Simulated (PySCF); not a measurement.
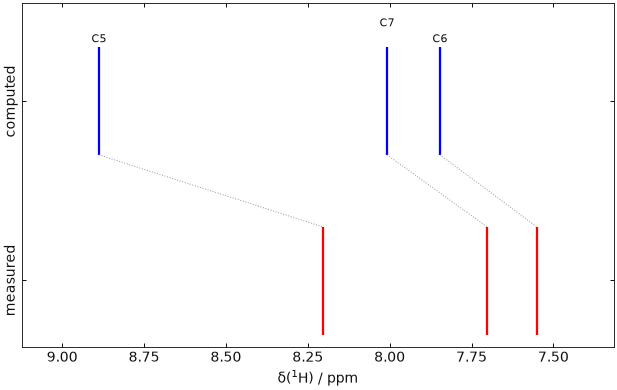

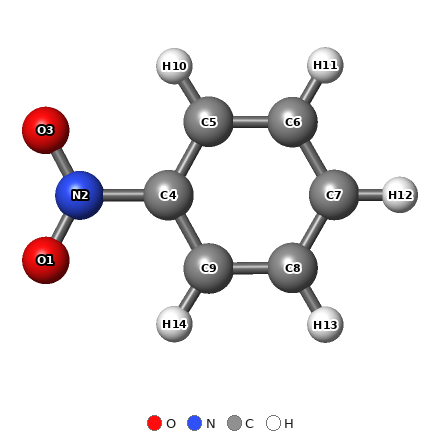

¹H shifts of C₆H₅NO₂, SMILES O=[N+]([O-])c1ccccc1 against TMS: GIAO PBE0/pcSseg-2 (PySCF 2.14.0) for one gas-phase conformer (PBE0-D3(BJ)/def2-TZVP, like atoms averaged; labels name one atom bearing the H of each set) above, published measurements (CH2Cl2) below; dotted lines join the same nuclei. Only nuclei with a measured value are shown, one named for each set of like atoms.

**How well does the calculation match?**

Mean error 0.43 ppm, mean absolute error 0.43 ppm; the largest is 0.68 ppm, for H on C5.

**Give the values.**

```csv
nucleus,computed,measured
H on C5,8.89,8.20
H on C7,8.01,7.70
H on C6,7.85,7.55
```

The PBE0/pcSseg-2 NMR shielding run behind this (14 atoms in its input) needed 82 s of wall time on 2 threads of Intel Xeon Platinum 8259CL, with a peak memory of 2.6 GiB. The host was shared, so the time is rough.
